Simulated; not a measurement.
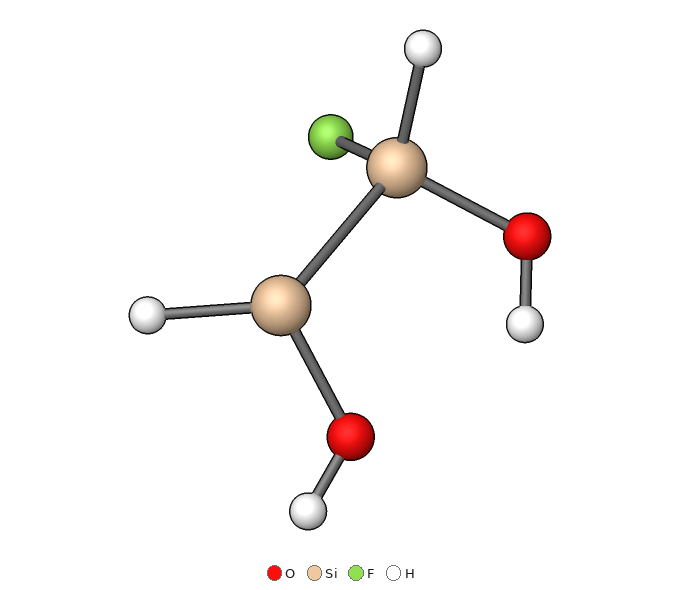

Charge 0, doublet. Harmonic vibrations computed with UKS PBE0-D4/def2-TZVP at a stationary point of the same level.

**Is this a minimum or a saddle point?**

A minimum: no imaginary frequency, and the lowest mode lies at 49 cm⁻¹.

**List the wavenumbers.**

21 modes: 49, 99, 157, 216, 272, 340, 364, 419, 539, 716, 765, 821, 839, 852, 910, 911, 962, 2152, 2258, 3883, 3909 cm⁻¹.

Timing: the PBE0-D4/def2-TZVP vibrational analysis behind this needed 2.1 min of wall time on one NVIDIA H100 GPU, with 2 threads of AMD EPYC 7R13. Shared host and GPU; development build.
